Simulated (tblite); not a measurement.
## Run report: C$_{2}$H$_{3}$O$_{2}$ (charge −1), geometry relaxation

The run: geometry relaxation of C$_{2}$H$_{3}$O$_{2}$, charge −1. Method and program: GFN2-xTB geometry optimisation, gas phase (tblite 0.8.0).

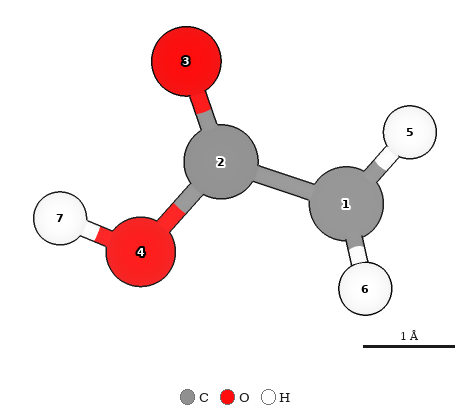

*The input geometry (ball-and-stick view, seen on its broad side; atoms are numbered from 1 in the order of the input).*

**Key numbers**

| quantity | value |
| --- | --- |
| outcome | converged |
| total energy | −384.1843 eV |
| hardware | 1 CPU thread, shared host |
| peak memory | 0.37 GiB |

**Input file**
```
{"job": {"kind": "relax", "xc": "GFN2-xTB", "basis": "xTB"}, "charge": -1, "multiplicity": 1}
C     -0.890500    -0.201700    -0.256100
C      0.407900     0.392500     0.114000
O      0.650000     1.532700     0.397400
O      1.378200    -0.537600     0.173000
H     -1.615000     0.607900    -0.465300
H     -0.811300    -0.874000    -1.118400
H      2.194700    -0.101600     0.464100
```

The first line tells a small driver script what to run in tblite; the rest is the geometry in Å.

Launched with:
```bash
OMP_NUM_THREADS=1 python <driver script> task.json out
```

**Log**
```
step      E/eV     max force
  0    -383.47218    6.414
  1    -383.70023    4.465
  2    -383.88531    1.226
  3    -383.93722    0.912
  4    -383.99731    1.053
  5    -384.10046    0.692
  6    -384.13475    0.708
  7    -384.15127    0.454
  8    -384.16681    0.305
  9    -384.17000    0.210
 10    -384.17270    0.168
 11    -384.17553    0.237
 12    -384.17884    0.257
 13    -384.18126    0.158
 14    -384.18280    0.088
 15    -384.18368    0.098
 16    -384.18412    0.076
 17    -384.18425    0.027
 18    -384.18427    0.007
```

**Trajectory as extended XYZ (Å, eV, eV/Å), 15 of the 19 frames kept, from step=0 to step=18**
```
7
Properties=species:S:1:pos:R:3:forces:R:3 step=0 energy=-383.47218
C    -0.8905   -0.2017   -0.2561    2.2750   1.8110   0.0810
C     0.4079    0.3925    0.1140   -5.1550  -3.1150  -2.2050
O     0.6500    1.5327    0.3974    0.9170   3.4020   1.3600
O     1.3782   -0.5376    0.1730    1.9680  -1.6040   0.1140
H    -1.6150    0.6079   -0.4653    0.0690  -0.3040   0.0800
H    -0.8113   -0.8740   -1.1184   -0.0830  -0.2620   0.5290
H     2.1947   -0.1016    0.4641    0.0100   0.0720   0.0410
7
Properties=species:S:1:pos:R:3:forces:R:3 step=1 energy=-383.70023
C    -0.8580   -0.1758   -0.2550   -1.1100   0.3250  -1.8610
C     0.3342    0.3480    0.0825    2.2040   3.7130   1.1360
O     0.6631    1.5813    0.4168   -0.9790  -2.9710  -0.3830
O     1.4063   -0.5605    0.1746   -0.0320  -0.8810  -0.3080
H    -1.6140    0.6035   -0.4642    0.1020  -0.3840   0.2860
H    -0.8124   -0.8777   -1.1109   -0.2190  -0.2910   1.0130
H     2.1948   -0.1006    0.4647    0.0340   0.4890   0.1170
7
Properties=species:S:1:pos:R:3:forces:R:3 step=3 energy=-383.93722
C    -0.8544   -0.1527   -0.2911    0.3530   0.5450  -0.6400
C     0.3452    0.3911    0.0875    0.0270  -0.7020  -0.3640
O     0.6499    1.5444    0.4211    0.1160   0.5180   0.5990
O     1.4144   -0.5810    0.1688    0.0930  -0.0070  -0.1150
H    -1.6165    0.5970   -0.4589   -0.3070   0.0670   0.0220
H    -0.8181   -0.8892   -1.0855   -0.1340  -0.4780   0.5050
H     2.1935   -0.0914    0.4667   -0.1460   0.0580  -0.0070
7
Properties=species:S:1:pos:R:3:forces:R:3 step=4 energy=-383.99731
C    -0.8417   -0.1267   -0.3238    0.3090   0.3190  -0.3770
C     0.3481    0.3947    0.0802    0.0630  -0.9140  -0.3450
O     0.6462    1.5387    0.4378    0.2960   0.7640   0.6610
O     1.4214   -0.5918    0.1633    0.0290   0.2790  -0.1070
H    -1.6253    0.5952   -0.4558   -0.3780   0.2050  -0.0610
H    -0.8241   -0.9065   -1.0605   -0.1480  -0.6000   0.2610
H     2.1893   -0.0855    0.4675   -0.1720  -0.0530  -0.0320
7
Properties=species:S:1:pos:R:3:forces:R:3 step=5 energy=-384.10046
C    -0.8093   -0.0650   -0.4043   -0.1450  -0.3610  -0.4740
C     0.3624    0.3956    0.0616    0.2570  -0.2970   0.1310
O     0.6433    1.5321    0.4869    0.4150   0.2930   0.4030
O     1.4363   -0.6077    0.1479   -0.2100   0.6380  -0.1680
H    -1.6533    0.5969   -0.4507   -0.1090   0.1360  -0.1240
H    -0.8416   -0.9601   -1.0014   -0.1660  -0.2630   0.2380
H     2.1763   -0.0737    0.4686   -0.0420  -0.1450  -0.0060
7
Properties=species:S:1:pos:R:3:forces:R:3 step=6 energy=-384.13475
C    -0.7919   -0.0339   -0.4640   -0.1050  -0.3900  -0.2770
C     0.3755    0.3955    0.0542   -0.1640   0.0730   0.2690
O     0.6478    1.5284    0.5227    0.3410  -0.1810   0.1000
O     1.4412   -0.6064    0.1352   -0.3100   0.5970  -0.2200
H    -1.6714    0.5994   -0.4496    0.2500  -0.0770  -0.1520
H    -0.8554   -0.9961   -0.9594   -0.1250   0.0810   0.2300
H     2.1681   -0.0688    0.4695    0.1140  -0.1030   0.0510
7
Properties=species:S:1:pos:R:3:forces:R:3 step=8 energy=-384.16681
C    -0.7820   -0.0260   -0.5081   -0.0230  -0.0040   0.1070
C     0.3695    0.3970    0.0611   -0.1250   0.2460   0.1290
O     0.6672    1.5179    0.5501   -0.0430  -0.1200  -0.0070
O     1.4290   -0.5772    0.1145    0.0610  -0.0370  -0.1760
H    -1.6681    0.5957   -0.4585    0.1860  -0.0920  -0.1680
H    -0.8707   -1.0188   -0.9235   -0.0390   0.0410   0.1010
H     2.1691   -0.0705    0.4730   -0.0180  -0.0340   0.0140
7
Properties=species:S:1:pos:R:3:forces:R:3 step=9 energy=-384.17000
C    -0.7827   -0.0285   -0.5071    0.0480   0.0630   0.1490
C     0.3651    0.3996    0.0648   -0.0240   0.1040   0.0340
O     0.6698    1.5166    0.5515   -0.0890   0.0240   0.0520
O     1.4277   -0.5726    0.1095    0.0830  -0.1140  -0.1560
H    -1.6630    0.5938   -0.4631    0.0420  -0.0110  -0.1550
H    -0.8725   -1.0185   -0.9206   -0.0220  -0.0460   0.0700
H     2.1695   -0.0722    0.4736   -0.0380  -0.0200   0.0060
7
Properties=species:S:1:pos:R:3:forces:R:3 step=10 energy=-384.17270
C    -0.7802   -0.0259   -0.5106    0.0110  -0.0510   0.1110
C     0.3623    0.4036    0.0675    0.1010  -0.0390  -0.0210
O     0.6709    1.5155    0.5578   -0.0990   0.1090   0.0810
O     1.4286   -0.5709    0.1009    0.0690  -0.0670  -0.1110
H    -1.6600    0.5922   -0.4696   -0.0490   0.0530  -0.1370
H    -0.8760   -1.0231   -0.9118    0.0200   0.0320   0.0870
H     2.1684   -0.0733    0.4744   -0.0530  -0.0380  -0.0100
7
Properties=species:S:1:pos:R:3:forces:R:3 step=12 energy=-384.17884
C    -0.7778   -0.0275   -0.5014   -0.0440  -0.0230   0.0820
C     0.3623    0.4100    0.0725    0.1080  -0.1980  -0.1240
O     0.6652    1.5184    0.5705   -0.0240   0.0680   0.0800
O     1.4338   -0.5704    0.0781   -0.0200   0.1120  -0.0020
H    -1.6546    0.5924   -0.4927   -0.1130   0.1200  -0.0700
H    -0.8791   -1.0254   -0.8936    0.0760  -0.0300   0.0390
H     2.1642   -0.0793    0.4751    0.0170  -0.0490  -0.0060
7
Properties=species:S:1:pos:R:3:forces:R:3 step=13 energy=-384.18126
C    -0.7785   -0.0294   -0.4928   -0.0790   0.0150   0.0550
C     0.3648    0.4104    0.0728    0.0260  -0.1140  -0.1060
O     0.6610    1.5197    0.5766    0.0170  -0.0240   0.0400
O     1.4358   -0.5683    0.0673   -0.0290   0.1210   0.0250
H    -1.6536    0.5949   -0.5054   -0.0700   0.1010  -0.0320
H    -0.8784   -1.0260   -0.8854    0.0780  -0.0680   0.0100
H     2.1628   -0.0832    0.4754    0.0570  -0.0320   0.0080
7
Properties=species:S:1:pos:R:3:forces:R:3 step=14 energy=-384.18280
C    -0.7808   -0.0308   -0.4854   -0.0800   0.0120   0.0230
C     0.3667    0.4096    0.0716   -0.0490   0.0050  -0.0550
O     0.6584    1.5195    0.5806    0.0350  -0.0790   0.0030
O     1.4365   -0.5649    0.0606   -0.0100   0.0630   0.0200
H    -1.6537    0.5982   -0.5145   -0.0260   0.0690  -0.0060
H    -0.8764   -1.0271   -0.8803    0.0620  -0.0620  -0.0030
H     2.1632   -0.0864    0.4758    0.0680  -0.0070   0.0190
7
Properties=species:S:1:pos:R:3:forces:R:3 step=15 energy=-384.18368
C    -0.7840   -0.0323   -0.4799   -0.0610   0.0060   0.0000
C     0.3669    0.4090    0.0700   -0.0690   0.0690  -0.0080
O     0.6577    1.5182    0.5822    0.0300  -0.0720  -0.0110
O     1.4365   -0.5618    0.0579    0.0170  -0.0010   0.0060
H    -1.6542    0.6014   -0.5194    0.0000   0.0350   0.0040
H    -0.8737   -1.0282   -0.8785    0.0380  -0.0440  -0.0060
H     2.1649   -0.0883    0.4763    0.0450   0.0070   0.0160
7
Properties=species:S:1:pos:R:3:forces:R:3 step=17 energy=-384.18425
C    -0.7881   -0.0336   -0.4765   -0.0070  -0.0030  -0.0060
C     0.3644    0.4099    0.0686   -0.0130   0.0200   0.0130
O     0.6587    1.5162    0.5826    0.0060  -0.0020  -0.0030
O     1.4371   -0.5601    0.0569    0.0100  -0.0200  -0.0050
H    -1.6549    0.6049   -0.5218    0.0000   0.0020   0.0010
H    -0.8706   -1.0299   -0.8783    0.0080  -0.0020   0.0010
H     2.1673   -0.0892    0.4771   -0.0050   0.0060  -0.0010
7
Properties=species:S:1:pos:R:3:forces:R:3 step=18 energy=-384.18427
C    -0.7883   -0.0336   -0.4767    0.0000   0.0000  -0.0010
C     0.3640    0.4102    0.0687   -0.0020  -0.0010   0.0060
O     0.6589    1.5162    0.5826    0.0030   0.0030   0.0000
O     1.4374   -0.5605    0.0568    0.0000  -0.0060  -0.0020
H    -1.6549    0.6050   -0.5217   -0.0030   0.0010  -0.0010
H    -0.8703   -1.0301   -0.8783    0.0070   0.0010   0.0020
H     2.1673   -0.0891    0.4771   -0.0060   0.0020  -0.0030
```

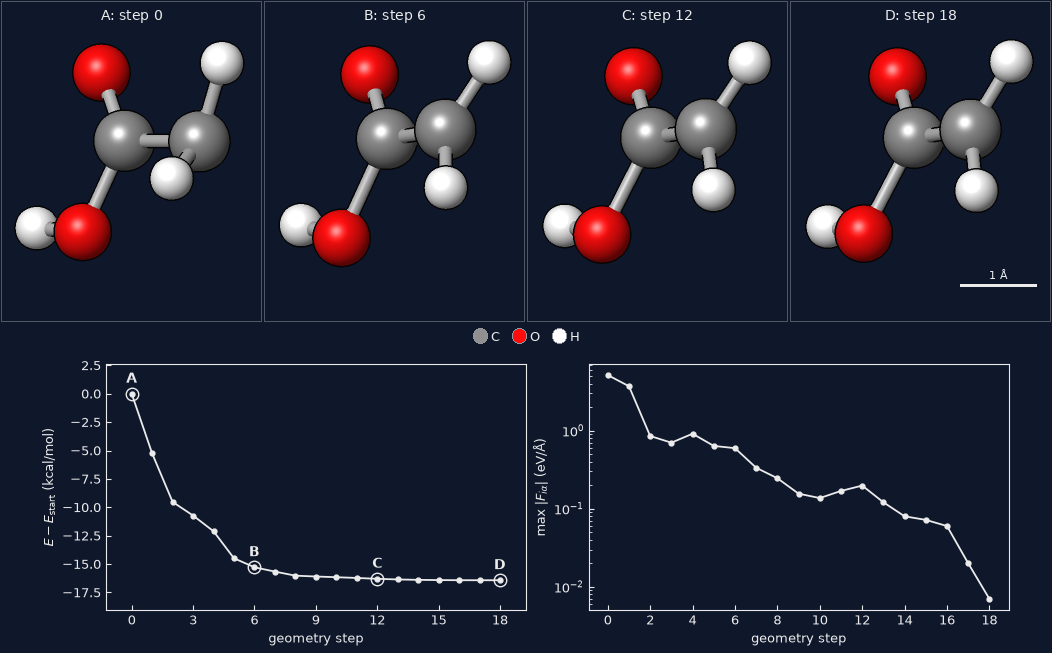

*Frames of the relaxation (ball-and-stick view, seen at a tilt) above the curves, on which the letters mark them (steps are counted from 0).*

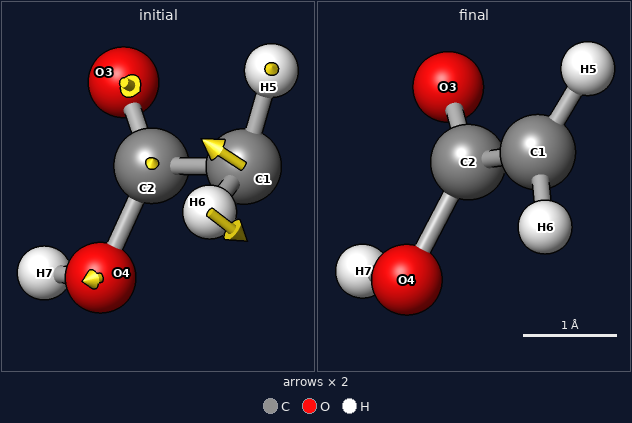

*Before (left) and after (right) the relaxation, at one scale (ball-and-stick view, seen at a tilt). The yellow arrows give the displacements, magnified 2 times.*

Over 18 geometry steps the energy falls by 16.4 kcal/mol. Largest force component: 5.2 eV/Å at the start, 0.007 eV/Å at the end. The largest moves after the best rigid fit, 0.30 Å, are those of C1 and H6. By element the largest moves are C 0.30 Å, H 0.29 Å, O 0.19 Å. Distances before and after: C1–C2 1.475 → 1.350 Å, C2–O4 1.345 → 1.447 Å, C2–O3 1.200 → 1.255 Å, C1–H5 1.106 → 1.077 Å. Among the angles that change: C2–C1–H5 109.2° → 120.6°, C2–C1–H6 112.4° → 121.3°, H5–C1–H6 110.3° → 118.1°. (Atoms are counted from 1 in the order of the input.)

The GFN2-xTB geometry optimisation behind this (7 atoms in its input) needed 0.07 s of wall time on one thread of Intel Xeon Platinum 8259CL. The machine was shared with other jobs, which can slow a run.
